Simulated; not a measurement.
# Geometry relaxation of Si (part 1 of 2)

Si (8 atoms in the cell), computed with DFT PBE, scalar-relativistic, plane waves, PAW.

The structure was made by a generator, so it may or may not be a known phase. The run did not end well. Figures and captions count atoms from 1; the log counts them from 0 in places.

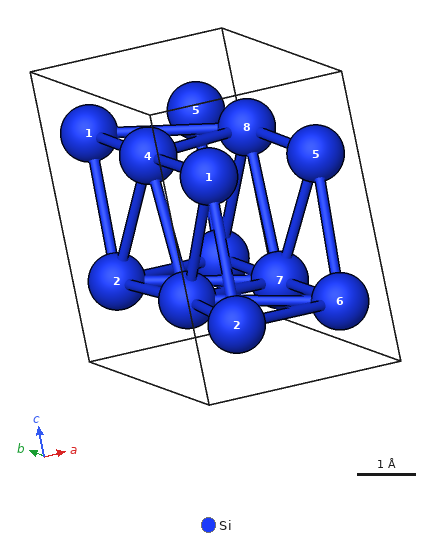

**Figure 1.** The input geometry (ball-and-stick view of the cell of the calculation, set on other vectors, seen slightly off an axis; atoms are numbered from 1 in the order of the input). An atom can appear more than once, as a periodic image.

### The input
```yaml
crystal:
  lattice:
    - [-5.3443200346, -0.0357324021, -0.0572263094]
    - [-2.6587107221, -3.2916427926, 3.3383255825]
    - [-2.6139968236, 3.2375223795, 3.3199381094]
  atoms:
    - { symbol: Si, position: [0.9906896531, 0.7553479106, 0.2268812142] }
    - { symbol: Si, position: [1.0227603479, 0.2392013894, 0.2319095122] }
    - { symbol: Si, position: [0.4882486576, 0.249273032, 0.2685601517] }
    - { symbol: Si, position: [0.5279195236, 0.7449546518, 0.2419302988] }
    - { symbol: Si, position: [0.0133881031, 0.7452023971, 0.7942506296] }
    - { symbol: Si, position: [-0.0078350552, 0.2450300603, 0.7538661012] }
    - { symbol: Si, position: [0.4831740013, 0.246354073, 0.745875812] }
    - { symbol: Si, position: [0.4816547686, 0.7746364858, 0.7367262802] }
basis:
  ecutwfc: 420
kpoints:
  mp_grid: { grid: [6, 6, 6] }
hamiltonian:
  xc: pbe
scf:
  occupations: { method: gaussian, width: 0.2 }
  lower_state_search: "off"
output:
  forces: true
  stress: true
  eigenvalues: true
relax:
  adjacent_minimum: "off"
  f_tol: 0.025
  max_steps: 60
  cell: { stress_tol: 0.25 }
```

Hardware: 1 thread of Intel Xeon @ 2.50GHz (Skylake/Cascade Lake), 189 GiB of memory available, shared host.

Command:
```bash
dft run input.yaml --threads 1 --pin off --max-ram 2560MiB --backend cpu --events-out ev --progress --plain --runs-dir out
```

### The program's output
```
Engine: dft, x86_64-unknown-linux-gnu
Pseudopotentials: kind: paw
Pseudopotential: Si, paw, valence charge 4, recommended cutoff 420 eV (normal), Si.paw
Functional definition: PBE
  parameter kappa = 0.804
  parameter beta = 0.06672455060314922
  exchange = pbe_x(kappa = kappa, mu = beta*pi^2/3)
  correlation = pbe_c(beta = beta)
Crystal: 8 atoms, lattice volume = 117.145 Å³
Basis set: ecut = 420 eV, 2251 PW (Γ), exchange–correlation on 72×80×72 points (8 copies of the dense FFT grid, shifted against one another)
Bands: 24, of which v1, the nominal top of the filled ones, is band 16 counted from 1 (15 counted from 0)
Symmetry: 1 space group operations
Space group: P1 (ITA 1), of the structure as read, at distance tolerance 4.9e-5 Å
k-points: 112 of 216 (time reversal used)
Non-local potential: Si, projectors of the file, l = 0: 2, l = 1: 2, l = 2: 2
PAW form: soft (Blöchl's): semilocal exchange-correlation on the pseudo side does not see the compensation charge
PAW one-centre angular grid: Si, 110 points (default); XC on 64 Gauss nodes
Initial density: superposition of atomic densities (neutral atoms: chi_scale 0, normalization atom), corrected by the library's trained network
Initial wavefunctions: pseudopotential atomic-orbital guess
Functional: x = pbe(κ = 0.804, μ = 0.2195149727645171), c = pbe(β = 0.06672455060314922)
SCF iter   1: F=—  HF=-5082.057795 eV  |F-HF|=—  |Δ(HF+E_count)|=         —  Δρ=2.05e-3  dr2=6.59e-3  ethr=1.77e-3  ⟨swp⟩=7.3  Hψ=15391  notcnv=0
preconditioner: auto → Kerker (q_TF=auto, 2.198 Å⁻¹)  [metal: Δε(μ)=0.009 eV  Ē_g=7.969 eV  σ=0.200 eV  W_gap=0.03  n_scr=16 (ndim 8)  ℏωp=19.4 eV  f_vac=0.000  D(μ)=3.75/eV (n_scr^D=22)]
SCF iter   2: F=—  HF=-5082.058375 eV  |F-HF|=—  |Δ(HF+E_count)|=   5.81e-4  Δρ=1.17e-3  dr2=1.70e-3  ethr=2.06e-5  ⟨swp⟩=2.2  Hψ=4470  notcnv=0
SCF iter   3: F=—  HF=-5082.058471 eV  |F-HF|=—  |Δ(HF+E_count)|=   9.56e-5  Δρ=1.67e-4  dr2=3.92e-5  ethr=5.30e-6  ⟨swp⟩=2.7  Hψ=4252  notcnv=0
SCF iter   4: F=—  HF=-5082.058452 eV  |F-HF|=—  |Δ(HF+E_count)|=   1.89e-5  Δρ=3.20e-5  dr2=1.17e-6  ethr=1.23e-7  ⟨swp⟩=2.6  Hψ=4359  notcnv=0
iter 5 did not close the SCF: its close was put off for the readings that it lacked (scf_convergence_deferred on its scf_iter line)
SCF iter   5: F=-5082.058452 eV  HF=-5082.058452 eV  |F-HF|=3.31e-9  |Δ(HF+E_count)|=   7.49e-8  Δρ=4.05e-6  dr2=1.87e-8  ethr=3.64e-9  ⟨swp⟩=2.7  Hψ=4402  notcnv=0
SCF iter   6: F=-5082.058452 eV  HF=-5082.058452 eV  |F-HF|=5.91e-11  |Δ(HF+E_count)|=  9.91e-11  Δρ=7.35e-7  dr2=5.82e-10  ethr=5.84e-11  ⟨swp⟩=6.6  Hψ=10902  notcnv=0
SCF 1 converged in 6 iterations: F = -5082.058452 eV  dr2 = 5.82e-10
  greatest PAW one-centre occupation: 0.673 electrons in one spin orbital (limit 2), on the Si atom at site 7 (counted from 0), in its partial waves of l = 0
relax step   1: F+E_penalty+E_count = -5082.05845207 eV  Δ(F+E_penalty+E_count) = +0.000e0 eV  max|allowed force component| = 1.503e0 eV/Å  Δτ_max = 0.0000 Å  P = +2.829 GPa  Ω = 117.145 Å³  (6 SCF iters, dr2 threshold 1.00e-7 eV, accepted)
Crystal: 8 atoms, lattice volume = 116.073 Å³
Basis set: ecut = 420 eV, 2235 PW (Γ), exchange–correlation on 72×80×72 points (8 copies of the dense FFT grid, shifted against one another)
Initial density: handed on by an earlier stage of this run
Initial wavefunctions: those handed on with the density
iter 1 solved again at ethr=2.40e-4 eV; its pass at ethr=3.10e-3 eV (dr2=7.68e-2 eV) is discarded
SCF iter   1: F=—  HF=-5082.472137 eV  |F-HF|=—  |Δ(HF+E_count)|=         —  Δρ=5.36e-3  dr2=7.83e-2  ethr=2.40e-4  ⟨swp⟩=1.0  Hψ=17488  notcnv=0
preconditioner: auto → Kerker (q_TF=auto, 2.201 Å⁻¹)  [metal: Δε(μ)=0.003 eV  Ē_g=8.010 eV  σ=0.200 eV  W_gap=0.01  n_scr=16 (ndim 8)  ℏωp=19.5 eV  f_vac=0.000  D(μ)=3.40/eV (n_scr^D=16)]
SCF iter   2: F=—  HF=-5082.456474 eV  |F-HF|=—  |Δ(HF+E_count)|=   1.57e-2  Δρ=3.07e-3  dr2=2.38e-2  ethr=2.40e-4  ⟨swp⟩=1.0  Hψ=2688  notcnv=0
SCF iter   3: F=—  HF=-5082.450376 eV  |F-HF|=—  |Δ(HF+E_count)|=   6.10e-3  Δρ=4.07e-4  dr2=1.40e-4  ethr=7.43e-5  ⟨swp⟩=2.4  Hψ=4071  notcnv=0
SCF iter   4: F=—  HF=-5082.450384 eV  |F-HF|=—  |Δ(HF+E_count)|=   8.40e-6  Δρ=5.70e-5  dr2=4.38e-6  ethr=4.39e-7  ⟨swp⟩=2.5  Hψ=4679  notcnv=0
SCF iter   5: F=-5082.450384 eV  HF=-5082.450384 eV  |F-HF|=1.15e-9  |Δ(HF+E_count)|=   6.77e-7  Δρ=6.65e-6  dr2=3.76e-8  ethr=2.50e-9  ⟨swp⟩=7.4  Hψ=13443  notcnv=0
SCF 2 converged in 5 iterations: F = -5082.450384 eV  dr2 = 3.76e-8
  greatest PAW one-centre occupation: 0.669 electrons in one spin orbital (limit 2), on the Si atom at site 7 (counted from 0), in its partial waves of l = 0
relax step   2: F+E_penalty+E_count = -5082.45038370 eV  Δ(F+E_penalty+E_count) = -3.919e-1 eV  max|allowed force component| = 8.689e-1 eV/Å  Δτ_max = 0.0830 Å  P = +1.530 GPa  Ω = 116.073 Å³  energy of the carried Pulay correction = +2.068e-4 eV  (5 SCF iters, dr2 threshold 8.00e-7 eV, accepted)
Crystal: 8 atoms, lattice volume = 115.531 Å³
Basis set: ecut = 420 eV, 2263 PW (Γ), exchange–correlation on 72×80×72 points (8 copies of the dense FFT grid, shifted against one another)
iter 1 solved again at ethr=5.01e-4 eV; its pass at ethr=3.10e-3 eV (dr2=1.60e-1 eV) is discarded
SCF iter   1: F=—  HF=-5082.924750 eV  |F-HF|=—  |Δ(HF+E_count)|=         —  Δρ=9.77e-3  dr2=1.64e-1  ethr=5.01e-4  ⟨swp⟩=1.0  Hψ=18976  notcnv=0
preconditioner: auto → Kerker (q_TF=auto, 2.203 Å⁻¹)  [metal: Δε(μ)=0.020 eV  Ē_g=8.071 eV  σ=0.200 eV  W_gap=0.05  n_scr=16 (ndim 8)  ℏωp=19.5 eV  f_vac=0.000  D(μ)=2.83/eV (n_scr^D=16)]
SCF iter   2: F=—  HF=-5082.897964 eV  |F-HF|=—  |Δ(HF+E_count)|=   2.68e-2  Δρ=5.81e-3  dr2=5.33e-2  ethr=5.01e-4  ⟨swp⟩=1.0  Hψ=2688  notcnv=0
SCF iter   3: F=—  HF=-5082.886799 eV  |F-HF|=—  |Δ(HF+E_count)|=   1.12e-2  Δρ=5.95e-4  dr2=2.91e-4  ethr=1.67e-4  ⟨swp⟩=2.8  Hψ=4341  notcnv=0
SCF iter   4: F=—  HF=-5082.886800 eV  |F-HF|=—  |Δ(HF+E_count)|=   1.03e-6  Δρ=5.75e-5  dr2=3.38e-6  ethr=9.11e-7  ⟨swp⟩=2.3  Hψ=4295  notcnv=0
SCF iter   5: F=-5082.886800 eV  HF=-5082.886800 eV  |F-HF|=3.46e-9  |Δ(HF+E_count)|=   3.47e-7  Δρ=1.09e-5  dr2=1.04e-7  ethr=2.50e-9  ⟨swp⟩=7.7  Hψ=13756  notcnv=0
SCF 3 converged in 5 iterations: F = -5082.886800 eV  dr2 = 1.04e-7
  greatest PAW one-centre occupation: 0.666 electrons in one spin orbital (limit 2), on the Si atom at site 2 (counted from 0), in its partial waves of l = 0
relax step   3: F+E_penalty+E_count = -5082.88679955 eV  Δ(F+E_penalty+E_count) = -4.364e-1 eV  max|allowed force component| = 4.203e-1 eV/Å  Δτ_max = 0.2000 Å  P = +1.997 GPa  Ω = 115.531 Å³  energy of the carried Pulay correction = +3.119e-4 eV  (5 SCF iters, dr2 threshold 8.00e-7 eV, accepted)
Crystal: 8 atoms, lattice volume = 116.795 Å³
Basis set: ecut = 420 eV, 2303 PW (Γ), exchange–correlation on 72×80×72 points (8 copies of the dense FFT grid, shifted against one another)
iter 1 solved again at ethr=2.62e-4 eV; its pass at ethr=3.10e-3 eV (dr2=8.40e-2 eV) is discarded
SCF iter   1: F=—  HF=-5083.297645 eV  |F-HF|=—  |Δ(HF+E_count)|=         —  Δρ=8.70e-3  dr2=8.66e-2  ethr=2.62e-4  ⟨swp⟩=1.0  Hψ=19163  notcnv=0
preconditioner: auto → Kerker (q_TF=auto, 2.199 Å⁻¹)  [metal: Δε(μ)=0.007 eV  Ē_g=8.073 eV  σ=0.200 eV  W_gap=0.02  n_scr=16 (ndim 8)  ℏωp=19.4 eV  f_vac=0.000  D(μ)=3.05/eV (n_scr^D=16)]
SCF iter   2: F=—  HF=-5083.287078 eV  |F-HF|=—  |Δ(HF+E_count)|=   1.06e-2  Δρ=5.21e-3  dr2=2.96e-2  ethr=2.62e-4  ⟨swp⟩=1.0  Hψ=2688  notcnv=0
SCF iter   3: F=—  HF=-5083.282356 eV  |F-HF|=—  |Δ(HF+E_count)|=   4.72e-3  Δρ=3.75e-4  dr2=1.41e-4  ethr=9.26e-5  ⟨swp⟩=2.4  Hψ=4335  notcnv=0
SCF iter   4: F=—  HF=-5083.282333 eV  |F-HF|=—  |Δ(HF+E_count)|=   2.34e-5  Δρ=4.42e-5  dr2=2.31e-6  ethr=4.40e-7  ⟨swp⟩=2.6  Hψ=4553  notcnv=0
SCF iter   5: F=-5083.282333 eV  HF=-5083.282333 eV  |F-HF|=1.69e-8  |Δ(HF+E_count)|=   1.44e-7  Δρ=9.97e-6  dr2=1.17e-7  ethr=2.50e-9  ⟨swp⟩=7.1  Hψ=13267  notcnv=0
SCF 4 converged in 5 iterations: F = -5083.282333 eV  dr2 = 1.17e-7
  greatest PAW one-centre occupation: 0.664 electrons in one spin orbital (limit 2), on the Si atom at site 2 (counted from 0), in its partial waves of l = 0
relax step   4: F+E_penalty+E_count = -5083.28233296 eV  Δ(F+E_penalty+E_count) = -3.955e-1 eV  max|allowed force component| = 7.311e-1 eV/Å  Δτ_max = 0.2000 Å  P = +3.024 GPa  Ω = 116.795 Å³  energy of the carried Pulay correction = +6.743e-5 eV  (5 SCF iters, dr2 threshold 8.00e-7 eV, accepted)
Crystal: 8 atoms, lattice volume = 119.127 Å³
Basis set: ecut = 420 eV, 2337 PW (Γ), exchange–correlation on 72×80×72 points (8 copies of the dense FFT grid, shifted against one another)
iter 1 solved again at ethr=2.58e-4 eV; its pass at ethr=3.10e-3 eV (dr2=8.26e-2 eV) is discarded
SCF iter   1: F=—  HF=-5083.799631 eV  |F-HF|=—  |Δ(HF+E_count)|=         —  Δρ=9.31e-3  dr2=8.33e-2  ethr=2.58e-4  ⟨swp⟩=1.0  Hψ=19265  notcnv=0
preconditioner: auto → Kerker (q_TF=auto, 2.192 Å⁻¹)  [metal: Δε(μ)=0.005 eV  Ē_g=8.036 eV  σ=0.200 eV  W_gap=0.01  n_scr=16 (ndim 8)  ℏωp=19.2 eV  f_vac=0.000  D(μ)=2.47/eV (n_scr^D=16)]
SCF iter   2: F=—  HF=-5083.790131 eV  |F-HF|=—  |Δ(HF+E_count)|=   9.50e-3  Δρ=5.55e-3  dr2=2.94e-2  ethr=2.58e-4  ⟨swp⟩=1.0  Hψ=2688  notcnv=0
SCF iter   3: F=—  HF=-5083.784936 eV  |F-HF|=—  |Δ(HF+E_count)|=   5.19e-3  Δρ=2.45e-4  dr2=5.08e-5  ethr=9.19e-5  ⟨swp⟩=2.0  Hψ=4472  notcnv=0
SCF iter   4: F=—  HF=-5083.784939 eV  |F-HF|=—  |Δ(HF+E_count)|=   3.12e-6  Δρ=4.25e-5  dr2=1.77e-6  ethr=1.59e-7  ⟨swp⟩=2.7  Hψ=4509  notcnv=0
SCF iter   5: F=-5083.784939 eV  HF=-5083.784939 eV  |F-HF|=6.91e-9  |Δ(HF+E_count)|=   1.81e-7  Δρ=6.65e-6  dr2=5.47e-8  ethr=2.50e-9  ⟨swp⟩=7.0  Hψ=12933  notcnv=0
SCF 5 converged in 5 iterations: F = -5083.784939 eV  dr2 = 5.47e-8
  greatest PAW one-centre occupation: 0.658 electrons in one spin orbital (limit 2), on the Si atom at site 2 (counted from 0), in its partial waves of l = 0
relax step   5: F+E_penalty+E_count = -5083.78493885 eV  Δ(F+E_penalty+E_count) = -5.026e-1 eV  max|allowed force component| = 6.033e-1 eV/Å  Δτ_max = 0.2000 Å  P = +2.125 GPa  Ω = 119.127 Å³  energy of the carried Pulay correction = -3.772e-4 eV  (5 SCF iters, dr2 threshold 8.00e-7 eV, accepted)
Crystal: 8 atoms, lattice volume = 121.770 Å³
Basis set: ecut = 420 eV, 2395 PW (Γ), exchange–correlation on 72×80×72 points (8 copies of the dense FFT grid, shifted against one another)
iter 1 solved again at ethr=2.83e-4 eV; its pass at ethr=3.10e-3 eV (dr2=9.05e-2 eV) is discarded
SCF iter   1: F=—  HF=-5084.082321 eV  |F-HF|=—  |Δ(HF+E_count)|=         —  Δρ=8.71e-3  dr2=9.08e-2  ethr=2.83e-4  ⟨swp⟩=1.0  Hψ=19010  notcnv=0
preconditioner: auto → Kerker (q_TF=auto, 2.184 Å⁻¹)  [metal: Δε(μ)=0.007 eV  Ē_g=7.957 eV  σ=0.200 eV  W_gap=0.02  n_scr=16 (ndim 8)  ℏωp=19.0 eV  f_vac=0.000  D(μ)=2.46/eV (n_scr^D=16)]
SCF iter   2: F=—  HF=-5084.068916 eV  |F-HF|=—  |Δ(HF+E_count)|=   1.34e-2  Δρ=5.17e-3  dr2=3.14e-2  ethr=2.83e-4  ⟨swp⟩=1.0  Hψ=2688  notcnv=0
SCF iter   3: F=—  HF=-5084.062002 eV  |F-HF|=—  |Δ(HF+E_count)|=   6.91e-3  Δρ=2.89e-4  dr2=7.62e-5  ethr=9.81e-5  ⟨swp⟩=2.1  Hψ=4443  notcnv=0
SCF iter   4: F=—  HF=-5084.062025 eV  |F-HF|=—  |Δ(HF+E_count)|=   2.26e-5  Δρ=4.82e-5  dr2=2.21e-6  ethr=2.38e-7  ⟨swp⟩=2.5  Hψ=4516  notcnv=0
SCF iter   5: F=-5084.062025 eV  HF=-5084.062025 eV  |F-HF|=3.75e-9  |Δ(HF+E_count)|=   3.79e-7  Δρ=7.72e-6  dr2=7.28e-8  ethr=2.50e-9  ⟨swp⟩=7.4  Hψ=13403  notcnv=0
SCF 6 converged in 5 iterations: F = -5084.062025 eV  dr2 = 7.28e-8
  greatest PAW one-centre occupation: 0.654 electrons in one spin orbital (limit 2), on the Si atom at site 3 (counted from 0), in its partial waves of l = 0
relax step   6: F+E_penalty+E_count = -5084.06202503 eV  Δ(F+E_penalty+E_count) = -2.771e-1 eV  max|allowed force component| = 1.447e-1 eV/Å  Δτ_max = 0.2000 Å  P = -0.254 GPa  Ω = 121.770 Å³  energy of the carried Pulay correction = -8.705e-4 eV  (5 SCF iters, dr2 threshold 8.00e-7 eV, accepted)
Crystal: 8 atoms, lattice volume = 122.283 Å³
Basis set: ecut = 420 eV, 2399 PW (Γ), exchange–correlation on 72×80×72 points (8 copies of the dense FFT grid, shifted against one another)
iter 1 solved again at ethr=2.66e-4 eV; its pass at ethr=3.10e-3 eV (dr2=8.50e-2 eV) is discarded
SCF iter   1: F=—  HF=-5084.094196 eV  |F-HF|=—  |Δ(HF+E_count)|=         —  Δρ=9.80e-3  dr2=8.58e-2  ethr=2.66e-4  ⟨swp⟩=1.0  Hψ=18810  notcnv=0
preconditioner: auto → Kerker (q_TF=auto, 2.182 Å⁻¹)  [metal: Δε(μ)=0.007 eV  Ē_g=7.948 eV  σ=0.200 eV  W_gap=0.02  n_scr=16 (ndim 8)  ℏωp=19.0 eV  f_vac=0.000  D(μ)=2.46/eV (n_scr^D=16)]
SCF iter   2: F=—  HF=-5084.089900 eV  |F-HF|=—  |Δ(HF+E_count)|=   4.30e-3  Δρ=5.94e-3  dr2=3.07e-2  ethr=2.66e-4  ⟨swp⟩=1.0  Hψ=2688  notcnv=0
SCF iter   3: F=—  HF=-5084.088209 eV  |F-HF|=—  |Δ(HF+E_count)|=   1.69e-3  Δρ=3.02e-4  dr2=9.41e-5  ethr=9.59e-5  ⟨swp⟩=1.6  Hψ=3364  notcnv=0
SCF iter   4: F=—  HF=-5084.088238 eV  |F-HF|=—  |Δ(HF+E_count)|=   2.97e-5  Δρ=5.35e-5  dr2=3.03e-6  ethr=2.94e-7  ⟨swp⟩=2.4  Hψ=4524  notcnv=0
SCF iter   5: F=-5084.088238 eV  HF=-5084.088238 eV  |F-HF|=1.16e-8  |Δ(HF+E_count)|=   1.08e-7  Δρ=6.86e-6  dr2=6.69e-8  ethr=2.50e-9  ⟨swp⟩=7.1  Hψ=13385  notcnv=0
SCF 7 converged in 5 iterations: F = -5084.088238 eV  dr2 = 6.69e-8
  greatest PAW one-centre occupation: 0.653 electrons in one spin orbital (limit 2), on the Si atom at site 3 (counted from 0), in its partial waves of l = 0
relax step   7: F+E_penalty+E_count = -5084.08823831 eV  Δ(F+E_penalty+E_count) = -2.621e-2 eV  max|allowed force component| = 1.974e-1 eV/Å  Δτ_max = 0.2000 Å  P = -0.284 GPa  Ω = 122.283 Å³  energy of the carried Pulay correction = -9.649e-4 eV  (5 SCF iters, dr2 threshold 8.00e-7 eV, accepted)
Crystal: 8 atoms, lattice volume = 122.237 Å³
Basis set: ecut = 420 eV, 2403 PW (Γ), exchange–correlation on 72×80×72 points (8 copies of the dense FFT grid, shifted against one another)
iter 1 solved again at ethr=1.31e-4 eV; its pass at ethr=3.10e-3 eV (dr2=4.18e-2 eV) is discarded
SCF iter   1: F=—  HF=-5084.164004 eV  |F-HF|=—  |Δ(HF+E_count)|=         —  Δρ=6.71e-3  dr2=4.29e-2  ethr=1.31e-4  ⟨swp⟩=1.1  Hψ=18195  notcnv=0
preconditioner: auto → Kerker (q_TF=auto, 2.182 Å⁻¹)  [metal: Δε(μ)=0.014 eV  Ē_g=7.957 eV  σ=0.200 eV  W_gap=0.04  n_scr=16 (ndim 8)  ℏωp=19.0 eV  f_vac=0.000  D(μ)=2.62/eV (n_scr^D=16)]
SCF iter   2: F=—  HF=-5084.161670 eV  |F-HF|=—  |Δ(HF+E_count)|=   2.33e-3  Δρ=4.06e-3  dr2=1.53e-2  ethr=1.31e-4  ⟨swp⟩=1.0  Hψ=2688  notcnv=0
SCF iter   3: F=—  HF=-5084.160622 eV  |F-HF|=—  |Δ(HF+E_count)|=   1.05e-3  Δρ=2.28e-4  dr2=5.70e-5  ethr=4.78e-5  ⟨swp⟩=2.0  Hψ=4011  notcnv=0
SCF iter   4: F=—  HF=-5084.160640 eV  |F-HF|=—  |Δ(HF+E_count)|=   1.83e-5  Δρ=3.84e-5  dr2=1.63e-6  ethr=1.78e-7  ⟨swp⟩=2.6  Hψ=4476  notcnv=0
SCF iter   5: F=-5084.160640 eV  HF=-5084.160640 eV  |F-HF|=5.59e-9  |Δ(HF+E_count)|=   1.52e-7  Δρ=6.91e-6  dr2=6.23e-8  ethr=2.50e-9  ⟨swp⟩=6.9  Hψ=12993  notcnv=0
SCF 8 converged in 5 iterations: F = -5084.160640 eV  dr2 = 6.23e-8
  greatest PAW one-centre occupation: 0.652 electrons in one spin orbital (limit 2), on the Si atom at site 5 (counted from 0), in its partial waves of l = 0
```

The PBE cell relaxation behind this (8 atoms in its input) was stopped at its time limit after 8 min of wall time on one thread of Intel Xeon at 2.5 GHz (Skylake/Cascade Lake). The machine was shared with other jobs. The program was a development build.
